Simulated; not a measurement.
## Nudged elastic band of C₂H₇FOSi₂

- system: C₂H₇FOSi₂
- method: RKS PBE0-D4/STO-3G

One setting was made poor on purpose. It belongs to a series of runs on one base structure; here: band between the two ends. Figures and captions count atoms from 1; the log counts them from 0 in places.

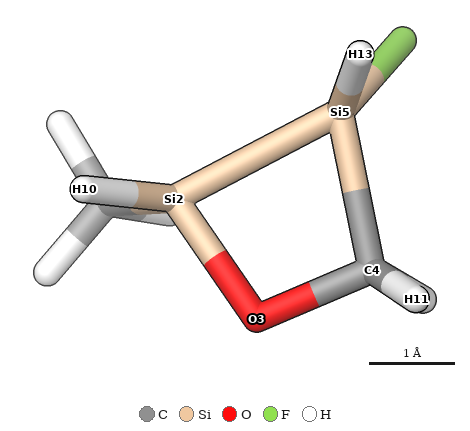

Figure 1. The starting structure (stick view, seen at a tilt; atoms are numbered from 1 in the order of the input). Bond lengths as drawn: C–H 1.09 to 1.11 Å, C–O 1.48 Å, C–Si 1.87 to 1.91 Å, F–Si 1.64 Å, H–Si 1.45 Å, O–Si 1.76 Å and Si–Si 2.24 Å.

### Input
```yaml
crystal:
  periodic: [false, false, false]
  atoms:
    - { symbol: C, position_ang: [-0.152685, -0.950332, 1.919204] }
    - { symbol: Si, position_ang: [0.748416, -0.038719, 0.551798] }
    - { symbol: O, position_ang: [0.801857, -0.954816, -0.944739] }
    - { symbol: C, position_ang: [-0.053596, -0.129393, -1.831329] }
    - { symbol: Si, position_ang: [-0.339878, 1.419961, -0.753312] }
    - { symbol: F, position_ang: [-1.910275, 1.830855, -0.489775] }
    - { symbol: H, position_ang: [0.377544, -1.868641, 2.191067] }
    - { symbol: H, position_ang: [-1.16908, -1.226887, 1.624441] }
    - { symbol: H, position_ang: [-0.221852, -0.329916, 2.818589] }
    - { symbol: H, position_ang: [2.092043, 0.236978, 1.030947] }
    - { symbol: H, position_ang: [0.468844, 0.05007, -2.791158] }
    - { symbol: H, position_ang: [-0.988514, -0.671719, -2.082864] }
    - { symbol: H, position_ang: [0.367777, 2.597759, -1.228068] }
basis:
  gaussian: { orbitals: STO-3G }
hamiltonian:
  xc: pbe0
  dispersion: d4
neb:
  order_check: false
  images: 5
  f_tol: 0.5
  max_iterations: 60
  initial_path: idpp
  final_atoms:
    - { symbol: C, position_ang: [-0.16227685, -0.92516261, 1.93084675] }
    - { symbol: Si, position_ang: [0.71962224, 0.03998458, 0.58793712] }
    - { symbol: O, position_ang: [0.93183453, -0.89436829, -0.88286259] }
    - { symbol: C, position_ang: [0.05026963, -0.16773931, -1.82841456] }
    - { symbol: Si, position_ang: [-0.4291205, 1.36866757, -0.80145416] }
    - { symbol: F, position_ang: [-2.04163126, 1.63909109, -0.62464959] }
    - { symbol: H, position_ang: [-1.13397674, -1.29806845, 1.59445462] }
    - { symbol: H, position_ang: [-0.33097148, -0.29771553, 2.81199092] }
    - { symbol: H, position_ang: [0.43431299, -1.78652067, 2.247767] }
    - { symbol: H, position_ang: [2.00660146, 0.4470849, 1.12541449] }
    - { symbol: H, position_ang: [0.60148532, 0.04084771, -2.76599513] }
    - { symbol: H, position_ang: [-0.81797325, -0.79806177, -2.11193307] }
    - { symbol: H, position_ang: [0.19242491, 2.59716079, -1.2683008] }
```

Run as:
```bash
dft run input.yaml --threads 1 --pin off --max-ram 2048MiB --backend cpu --events-out ev --progress --plain --runs-dir out
```

### Output
```
Engine: dft, x86_64-unknown-linux-gnu
Functional definition: PBE0
  parameter a = 0.25
  parameter kappa = 0.804
  parameter beta = 0.06672455060314922
  exchange = (1 - a)*pbe_x(kappa = kappa, mu = beta*pi^2/3) + a*exact_x
  correlation = pbe_c(beta = beta)
634 factors; integrals over basis functions are off by at most 1.2e-5 eV
mean field evaluation 1: about -22416.3764 eV, gradient 2.9e1 eV
mean field evaluation 2: about -22414.7973 eV, gradient 4.0e1 eV
mean field evaluation 4: about -22419.4830 eV, gradient 1.2e0 eV
mean field evaluation 8: about -22419.4507 eV, gradient 3.1e-2 eV
mean field -22419.45074597 eV, -823.8996184648 hartree, gradient 5.5e-5 eV, S^2 0.000000; 0 other end points of the search recorded, 0 dependent functions left out
the calculation of the forces begins
reference -22419.45076501 eV, -823.8996191647 hartree; 32, 32 occupied and 13, 13 virtual orbitals, 634 factors
634 factors; integrals over basis functions are off by at most 1.5e-5 eV
mean field evaluation 16: about -22414.7985 eV, gradient 4.0e1 eV
mean field -22419.45074830 eV, -823.8996185503 hartree, gradient 5.5e-5 eV, S^2 0.000000; 0 other end points of the search recorded, 0 dependent functions left out
the calculation of the forces begins
reference -22419.45076733 eV, -823.8996192499 hartree; 32, 32 occupied and 13, 13 virtual orbitals, 634 factors
NEB end point (image 0): max|allowed force component| = 2.344e-3 eV/Å (the criterion of neb.relax_end_points is 1.000e-1)
NEB end point (image 6): max|allowed force component| = 2.061e-3 eV/Å (the criterion of neb.relax_end_points is 1.000e-1)
634 factors; integrals over basis functions are off by at most 1.8e-5 eV
mean field evaluation 32: about -22419.4630 eV, gradient 1.2e0 eV
mean field -22419.43253629 eV, -823.8989492715 hartree, gradient 5.7e-5 eV, S^2 0.000000; 0 other end points of the search recorded, 0 dependent functions left out
the calculation of the forces begins
reference -22419.43255528 eV, -823.8989499693 hartree; 32, 32 occupied and 13, 13 virtual orbitals, 634 factors
634 factors; integrals over basis functions are off by at most 2.7e-5 eV
mean field -22419.41052889 eV, -823.8981405144 hartree, gradient 5.7e-5 eV, S^2 0.000000; 0 other end points of the search recorded, 0 dependent functions left out
the calculation of the forces begins
reference -22419.41054775 eV, -823.8981412074 hartree; 32, 32 occupied and 13, 13 virtual orbitals, 634 factors
634 factors; integrals over basis functions are off by at most 3.0e-5 eV
mean field evaluation 64: about -22419.3972 eV, gradient 3.2e-2 eV
mean field -22419.39716341 eV, -823.8976493423 hartree, gradient 5.6e-5 eV, S^2 0.000000; 0 other end points of the search recorded, 0 dependent functions left out
the calculation of the forces begins
reference -22419.39718224 eV, -823.8976500342 hartree; 32, 32 occupied and 13, 13 virtual orbitals, 634 factors
634 factors; integrals over basis functions are off by at most 2.5e-5 eV
mean field -22419.40745171 eV, -823.8980274301 hartree, gradient 5.7e-5 eV, S^2 0.000000; 0 other end points of the search recorded, 0 dependent functions left out
the calculation of the forces begins
reference -22419.40747065 eV, -823.8980281263 hartree; 32, 32 occupied and 13, 13 virtual orbitals, 634 factors
634 factors; integrals over basis functions are off by at most 2.7e-5 eV
mean field evaluation 96: about -22419.4313 eV, gradient 2.1e-4 eV
mean field -22419.43132699 eV, -823.8989048305 hartree, gradient 5.5e-5 eV, S^2 0.000000; 0 other end points of the search recorded, 0 dependent functions left out
the calculation of the forces begins
reference -22419.43134598 eV, -823.8989055285 hartree; 32, 32 occupied and 13, 13 virtual orbitals, 634 factors
NEB iter   1: max|band force component| = 6.854e-1 eV/Å  barrier→ = 0.0545 eV  barrier← = 0.0545 eV  Δτ_max = 0.0524 Å  (158 SCF iters)
these checks for a lower state are left out or cut short: starts, cluster_reference, orbital_swaps, neighbouring_geometries, increment
634 factors; integrals over basis functions are off by at most 2.0e-5 eV
mean field -22419.44190182 eV, -823.8992934483 hartree, gradient 2.4e-5 eV, S^2 0.000000; 0 other end points of the search recorded, 0 dependent functions left out
the calculation of the forces begins
reference -22419.44192079 eV, -823.8992941456 hartree; 32, 32 occupied and 13, 13 virtual orbitals, 634 factors
these checks for a lower state are left out or cut short: starts, cluster_reference, orbital_swaps, neighbouring_geometries, increment
634 factors; integrals over basis functions are off by at most 3.0e-5 eV
mean field -22419.42384458 eV, -823.8986298569 hartree, gradient 2.3e-5 eV, S^2 0.000000; 0 other end points of the search recorded, 0 dependent functions left out
the calculation of the forces begins
reference -22419.42386343 eV, -823.8986305499 hartree; 32, 32 occupied and 13, 13 virtual orbitals, 634 factors
these checks for a lower state are left out or cut short: starts, cluster_reference, orbital_swaps, neighbouring_geometries, increment
634 factors; integrals over basis functions are off by at most 3.3e-5 eV
mean field -22419.41419236 eV, -823.8982751446 hartree, gradient 2.3e-5 eV, S^2 0.000000; 0 other end points of the search recorded, 0 dependent functions left out
the calculation of the forces begins
reference -22419.41421118 eV, -823.8982758361 hartree; 32, 32 occupied and 13, 13 virtual orbitals, 634 factors
these checks for a lower state are left out or cut short: starts, cluster_reference, orbital_swaps, neighbouring_geometries, increment
634 factors; integrals over basis functions are off by at most 2.7e-5 eV
mean field -22419.42266629 eV, -823.8985865558 hartree, gradient 2.3e-5 eV, S^2 0.000000; 0 other end points of the search recorded, 0 dependent functions left out
the calculation of the forces begins
reference -22419.42268522 eV, -823.8985872512 hartree; 32, 32 occupied and 13, 13 virtual orbitals, 634 factors
these checks for a lower state are left out or cut short: starts, cluster_reference, orbital_swaps, neighbouring_geometries, increment
635 factors; integrals over basis functions are off by at most 2.0e-5 eV
mean field evaluation 128: about -22419.4782 eV, gradient 2.5e-3 eV
mean field -22419.44100814 eV, -823.8992606064 hartree, gradient 2.4e-5 eV, S^2 0.000000; 0 other end points of the search recorded, 0 dependent functions left out
the calculation of the forces begins
reference -22419.44102712 eV, -823.8992613039 hartree; 32, 32 occupied and 13, 13 virtual orbitals, 635 factors
634 factors; integrals over basis functions are off by at most 2.0e-5 eV
mean field -22419.44190182 eV, -823.8992934483 hartree, gradient 2.4e-5 eV, S^2 0.000000; 1 other end points of the search recorded, 0 dependent functions left out
the calculation of the forces begins
reference -22419.44192079 eV, -823.8992941456 hartree; 32, 32 occupied and 13, 13 virtual orbitals, 634 factors
634 factors; integrals over basis functions are off by at most 3.0e-5 eV
mean field evaluation 160: about -22419.4238 eV, gradient 1.2e-3 eV
mean field -22419.42384458 eV, -823.8986298569 hartree, gradient 2.3e-5 eV, S^2 0.000000; 1 other end points of the search recorded, 0 dependent functions left out
the calculation of the forces begins
reference -22419.42386343 eV, -823.8986305499 hartree; 32, 32 occupied and 13, 13 virtual orbitals, 634 factors
634 factors; integrals over basis functions are off by at most 2.7e-5 eV
mean field -22419.42266629 eV, -823.8985865558 hartree, gradient 2.3e-5 eV, S^2 0.000000; 1 other end points of the search recorded, 0 dependent functions left out
the calculation of the forces begins
reference -22419.42268522 eV, -823.8985872512 hartree; 32, 32 occupied and 13, 13 virtual orbitals, 634 factors
635 factors; integrals over basis functions are off by at most 2.0e-5 eV
mean field evaluation 192: about -22419.4410 eV, gradient 2.1e-4 eV
mean field -22419.44100814 eV, -823.8992606064 hartree, gradient 2.4e-5 eV, S^2 0.000000; 1 other end points of the search recorded, 0 dependent functions left out
the calculation of the forces begins
reference -22419.44102712 eV, -823.8992613039 hartree; 32, 32 occupied and 13, 13 virtual orbitals, 635 factors
634 factors; integrals over basis functions are off by at most 3.3e-5 eV
mean field -22419.41419236 eV, -823.8982751446 hartree, gradient 2.3e-5 eV, S^2 0.000000; 1 other end points of the search recorded, 0 dependent functions left out
the calculation of the forces begins
reference -22419.41421118 eV, -823.8982758361 hartree; 32, 32 occupied and 13, 13 virtual orbitals, 634 factors
NEB iter   2: max|band force component| = 9.861e-2 eV/Å  barrier→ = 0.0371 eV  barrier← = 0.0371 eV  CI = image 3  Δτ_max = 0.0000 Å  (243 SCF iters)
```

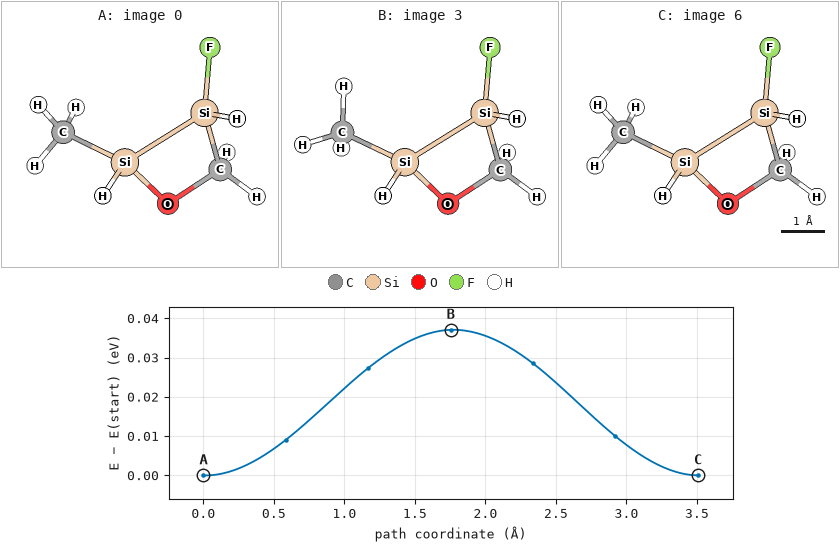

Figure 2. Images of the last band (counted from 0; ball-and-stick, seen at a tilt) above the energy along the path; the line is a cubic interpolation that uses the forces. The highest image is number 3, 0.037 eV above the start and 0.037 eV above the end (the climbing image); start and end have the same energy. The path is 3.51 Å long. The band converged in 2 iterations.

```
Total energy: -22419.68120245 eV, -823.9080875845 hartree
Atom 0 at    -0.244115    -0.755268     2.006527 Å, force    -0.065588    -0.049056     0.059248 eV/Å
Atom 1 at     0.653463     0.161363     0.635653 Å, force     0.098624    -0.008014    -0.041544 eV/Å
Atom 2 at     1.072423    -0.880560    -0.718568 Å, force    -0.030828     0.018870     0.066411 eV/Å
Atom 3 at     0.221379    -0.326264    -1.799540 Å, force    -0.014691    -0.002957     0.021862 eV/Å
Atom 4 at    -0.473511     1.244488    -0.968328 Å, force    -0.027123     0.022728    -0.008293 eV/Å
Atom 5 at    -2.112744     1.381837    -0.945130 Å, force     0.021178    -0.004498    -0.001906 eV/Å
Atom 6 at    -0.316400    -1.822773     1.771335 Å, force     0.001638     0.025648     0.012943 eV/Å
Atom 7 at    -1.264192    -0.381232     2.144028 Å, force     0.027455    -0.027632     0.012215 eV/Å
Atom 8 at     0.278977    -0.658164     2.964582 Å, force    -0.034484    -0.002816    -0.092834 eV/Å
Atom 9 at     1.854298     0.733368     1.220035 Å, force     0.011899     0.026661    -0.040083 eV/Å
Atom 10 at     0.833078    -0.153765    -2.706477 Å, force     0.006257     0.000768     0.009473 eV/Å
Atom 11 at    -0.563529    -1.055891    -2.088293 Å, force     0.006118    -0.001756    -0.000328 eV/Å
Atom 12 at     0.081472     2.478061    -1.501024 Å, force    -0.000454     0.002054     0.002834 eV/Å
Dipole moment:    -0.114401     0.288513     0.128166 e Å
this run last wrote the band of iteration 2 to [file]
```

### The last band as extended XYZ (Å, eV, eV/Å)
```
13
Properties=species:S:1:pos:R:3:forces:R:3 image=0 energy=-22419.71826
C    -0.1527   -0.9503    1.9192   -0.0002   0.0008   0.0005
Si    0.7484   -0.0387    0.5518    0.0006  -0.0023  -0.0017
O     0.8019   -0.9548   -0.9447    0.0006   0.0010   0.0007
C    -0.0536   -0.1294   -1.8313    0.0010  -0.0019   0.0012
Si   -0.3399    1.4200   -0.7533    0.0000   0.0003   0.0018
F    -1.9103    1.8309   -0.4898   -0.0014   0.0009  -0.0002
H     0.3775   -1.8686    2.1911   -0.0004   0.0009  -0.0009
H    -1.1691   -1.2269    1.6244   -0.0001   0.0001   0.0003
H    -0.2219   -0.3299    2.8186    0.0005  -0.0009  -0.0002
H     2.0920    0.2370    1.0309   -0.0004   0.0010   0.0002
H     0.4688    0.0501   -2.7912   -0.0002   0.0001  -0.0001
H    -0.9885   -0.6717   -2.0829   -0.0007   0.0002  -0.0011
H     0.3678    2.5978   -1.2281    0.0006   0.0001  -0.0004
13
Properties=species:S:1:pos:R:3:forces:R:3 image=1 energy=-22419.70921
C    -0.1812   -0.8831    1.9521   -0.0669  -0.0435   0.0406
Si    0.7199    0.0287    0.5850    0.0407   0.0134  -0.0482
O     0.8965   -0.9378   -0.8717   -0.0128   0.0017   0.0305
C     0.0364   -0.2001   -1.8286   -0.0050   0.0056   0.0228
Si   -0.3899    1.3677   -0.8268   -0.0067   0.0133   0.0051
F    -1.9924    1.6898   -0.6448    0.0039   0.0000  -0.0028
H     0.1858   -1.9123    2.0372   -0.0031   0.0441   0.0023
H    -1.2605   -0.9301    1.7733    0.0492  -0.0220   0.0161
H    -0.0215   -0.3940    2.9195   -0.0165  -0.0092  -0.0557
H     2.0232    0.3995    1.1092    0.0086  -0.0010  -0.0179
H     0.5910   -0.0239   -2.7709    0.0054  -0.0059   0.0048
H    -0.8521   -0.8073   -2.0996    0.0013   0.0008  -0.0002
H     0.2655    2.5682   -1.3190    0.0020   0.0027   0.0026
13
Properties=species:S:1:pos:R:3:forces:R:3 image=2 energy=-22419.69091
C    -0.2121   -0.8184    1.9828   -0.0495  -0.0174   0.0249
Si    0.6878    0.0965    0.6128    0.0674  -0.0112  -0.0368
O     0.9860   -0.9132   -0.7956   -0.0256   0.0111   0.0565
C     0.1284   -0.2657   -1.8177   -0.0147   0.0021   0.0215
Si   -0.4344    1.3096   -0.8993   -0.0172   0.0262  -0.0002
F    -2.0600    1.5411   -0.7986    0.0191  -0.0044  -0.0022
H    -0.0509   -1.8980    1.8929    0.0088   0.0149   0.0085
H    -1.2921   -0.6438    1.9510    0.0145  -0.0345   0.0134
H     0.1494   -0.5090    2.9693   -0.0255   0.0002  -0.0612
H     1.9449    0.5652    1.1702    0.0128   0.0130  -0.0325
H     0.7130   -0.0928   -2.7423    0.0069  -0.0024   0.0082
H    -0.7104   -0.9349   -2.1010    0.0028  -0.0006  -0.0013
H     0.1710    2.5287   -1.4095    0.0003   0.0030   0.0011
13
Properties=species:S:1:pos:R:3:forces:R:3 image=3 energy=-22419.68118
C    -0.2441   -0.7553    2.0065   -0.0656  -0.0491   0.0592
Si    0.6535    0.1614    0.6357    0.0986  -0.0080  -0.0415
O     1.0724   -0.8806   -0.7186   -0.0308   0.0189   0.0664
C     0.2214   -0.3263   -1.7995   -0.0147  -0.0030   0.0219
Si   -0.4735    1.2445   -0.9683   -0.0271   0.0227  -0.0083
F    -2.1127    1.3818   -0.9451    0.0212  -0.0045  -0.0019
H    -0.3164   -1.8228    1.7713    0.0016   0.0256   0.0129
H    -1.2642   -0.3812    2.1440    0.0275  -0.0276   0.0122
H     0.2790   -0.6582    2.9646   -0.0345  -0.0028  -0.0928
H     1.8543    0.7334    1.2200    0.0119   0.0267  -0.0401
H     0.8331   -0.1538   -2.7065    0.0063   0.0008   0.0095
H    -0.5635   -1.0559   -2.0883    0.0061  -0.0018  -0.0003
H     0.0815    2.4781   -1.5010   -0.0005   0.0021   0.0028
13
Properties=species:S:1:pos:R:3:forces:R:3 image=4 energy=-22419.68973
C    -0.2799   -0.6942    2.0229   -0.0455  -0.0557   0.0345
Si    0.6166    0.2240    0.6533    0.0977  -0.0101  -0.0181
O     1.1549   -0.8393   -0.6406   -0.0271   0.0225   0.0555
C     0.3152   -0.3812   -1.7746   -0.0026  -0.0003   0.0246
Si   -0.5069    1.1740   -1.0348   -0.0305   0.0039  -0.0112
F    -2.1506    1.2120   -1.0823    0.0083  -0.0018  -0.0043
H    -0.5934   -1.6871    1.6836   -0.0109   0.0229   0.0214
H    -1.1792   -0.1564    2.3415    0.0189  -0.0124   0.0086
H     0.3573   -0.8254    2.9046   -0.0296  -0.0019  -0.0877
H     1.7506    0.8961    1.2639    0.0106   0.0323  -0.0414
H     0.9517   -0.2055   -2.6636    0.0032   0.0000   0.0087
H    -0.4112   -1.1693   -2.0631    0.0066  -0.0012   0.0021
H    -0.0045    2.4175   -1.5959    0.0009   0.0018   0.0074
13
Properties=species:S:1:pos:R:3:forces:R:3 image=5 energy=-22419.70829
C    -0.3212   -0.6324    2.0318   -0.0537  -0.0507   0.0254
Si    0.5764    0.2869    0.6670    0.0699  -0.0007  -0.0192
O     1.2311   -0.7895   -0.5590   -0.0153   0.0160   0.0287
C     0.4105   -0.4310   -1.7419    0.0048   0.0071   0.0253
Si   -0.5344    1.0982   -1.1001   -0.0221  -0.0095  -0.0045
F    -2.1737    1.0309   -1.2115   -0.0052  -0.0005  -0.0064
H    -0.8651   -1.4968    1.6369    0.0008   0.0315   0.0295
H    -1.0480    0.0179    2.5312    0.0307  -0.0178  -0.0094
H     0.3769   -0.9941    2.7949   -0.0270   0.0052  -0.0611
H     1.6376    1.0528    1.2976    0.0083   0.0198  -0.0269
H     1.0705   -0.2501   -2.6126    0.0018  -0.0025   0.0058
H    -0.2532   -1.2743   -2.0245    0.0048  -0.0003   0.0036
H    -0.0868    2.3469   -1.6950    0.0021   0.0022   0.0091
13
Properties=species:S:1:pos:R:3:forces:R:3 image=6 energy=-22419.71825
C    -0.2628   -0.7191    2.0058   -0.0012   0.0000  -0.0008
Si    0.6463    0.1886    0.6411    0.0018   0.0021   0.0019
O     1.1078   -0.8712   -0.6800   -0.0011  -0.0004  -0.0016
C     0.2571   -0.3621   -1.7828   -0.0002   0.0001   0.0009
Si   -0.4865    1.2114   -0.9978   -0.0005  -0.0017  -0.0008
F    -2.1282    1.3085   -1.0021    0.0003   0.0006   0.0003
H    -1.1493   -1.2384    1.6304   -0.0003  -0.0001   0.0006
H    -0.5876   -0.0222    2.7852    0.0002  -0.0004   0.0000
H     0.3856   -1.4640    2.4778    0.0000  -0.0002  -0.0006
H     1.8201    0.8009    1.2396    0.0000   0.0004  -0.0004
H     0.8773   -0.1951   -2.6849    0.0002   0.0002   0.0002
H    -0.5053   -1.1174   -2.0652    0.0007  -0.0003   0.0000
H     0.0463    2.4452   -1.5522    0.0001  -0.0003   0.0003
```

### Key numbers

| quantity | value |
| --- | --- |
| outcome | converged |
| barrier, forward | 0.037 eV |
| barrier, backward | 0.037 eV |
| hardware | 1 thread of AMD EPYC (Zen 5), 16 GiB of memory available, shared host |
| wall time | 18 s |
| peak memory | 0.15 GiB |

### Remarks

A deliberately poor setting: loose force. The order of the saddle point was not checked.
